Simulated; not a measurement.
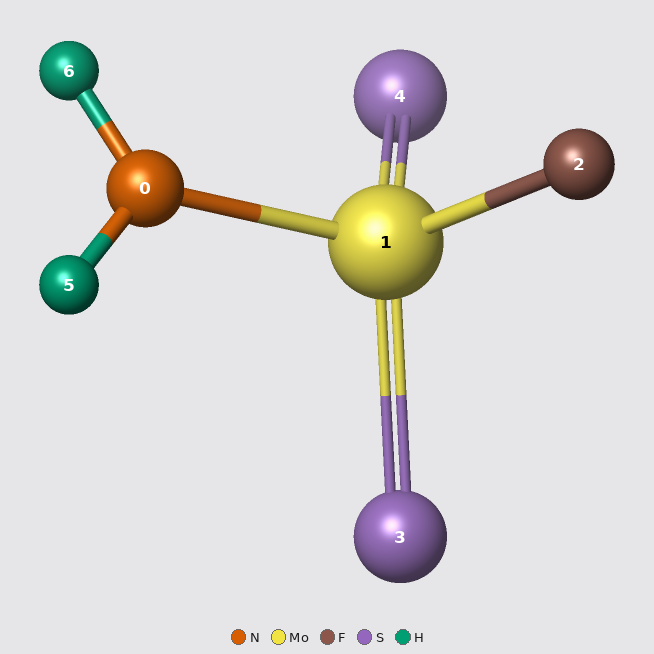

The structure as it stands in the input. Atoms are numbered from 0, in the order of the input.

The calculation was set up as follows.

```yaml
crystal:
  periodic: [false, false, false]
  atoms:
    - {symbol: N, position_ang: [-0.649520, 0.875156, 0.467330]}
    - {symbol: Mo, position_ang: [0.422965, -0.550273, -0.181456]}
    - {symbol: F, position_ang: [1.261559, -1.414224, 1.217372]}
    - {symbol: S, position_ang: [-0.839040, -1.874621, -1.205484]}
    - {symbol: S, position_ang: [1.842236, 0.271203, -1.487609]}
    - {symbol: H, position_ang: [-1.640657, 0.790383, 0.640750]}
    - {symbol: H, position_ang: [-0.336140, 1.834376, 0.503498]}
basis:
  gaussian: {orbitals: def2-SVP}
hamiltonian: {xc: {name: r2SCAN}, dispersion: d4}
md: {timestep: 2 fs, n_steps: 30, ensemble: nve, temperature: 700, initial_velocities: maxwell_boltzmann, seed: 750}
```

It was started with:

```sh
dft run in.yaml --threads 4 --pin off --events-out ev --progress --plain --max-ram 10444MiB
```

What the program printed (its end):

```
mean field -27758.43030705 eV, -1020.1034984444 hartree, gradient 1.9e-5 eV, S^2 0.000000; 1 other end points of the search recorded, 0 dependent functions left out
the calculation of the forces begins
reference -27758.43033113 eV, -1020.1034993293 hartree; 32, 32 occupied and 73, 73 virtual orbitals, 1149 factors
md step    30: t =    60.00 fs  T =   353.5 K  F+E_penalty+E_count = -27758.48799777 eV  E_kin = 0.228439 eV  conserved = -27758.25955874 eV  (35 SCF iters, 9 dispersion substeps)
Total energy: -27758.48802185 eV, -1020.1056194241 hartree
Atom 0 at    -0.738134     0.876588     0.414901 Å, force     0.622598    -0.848924    -0.116098 eV/Å
Atom 1 at     0.406676    -0.556097    -0.150362 Å, force     1.235433    -0.028056     1.547246 eV/Å
Atom 2 at     1.433342    -1.387546     1.248695 Å, force    -1.124608     0.530152    -0.992503 eV/Å
Atom 3 at    -0.824676    -1.792583    -1.278622 Å, force    -0.758366    -0.966459    -0.297044 eV/Å
Atom 4 at     1.818439     0.194155    -1.496515 Å, force     0.516232     0.548723    -0.342903 eV/Å
Atom 5 at    -1.737462     0.666482     0.413114 Å, force     0.068090     0.721111     0.172112 eV/Å
Atom 6 at    -0.395179     1.831264     0.519024 Å, force    -0.559379     0.043453     0.029190 eV/Å
Dipole moment:    -0.515349     0.559870     0.174214 e Å
```

The run converged.

The run behind this (7 atoms in its input) took 42 s on 4 threads of Intel Xeon 6975P-C. The host was shared with other jobs. The program was a development build.
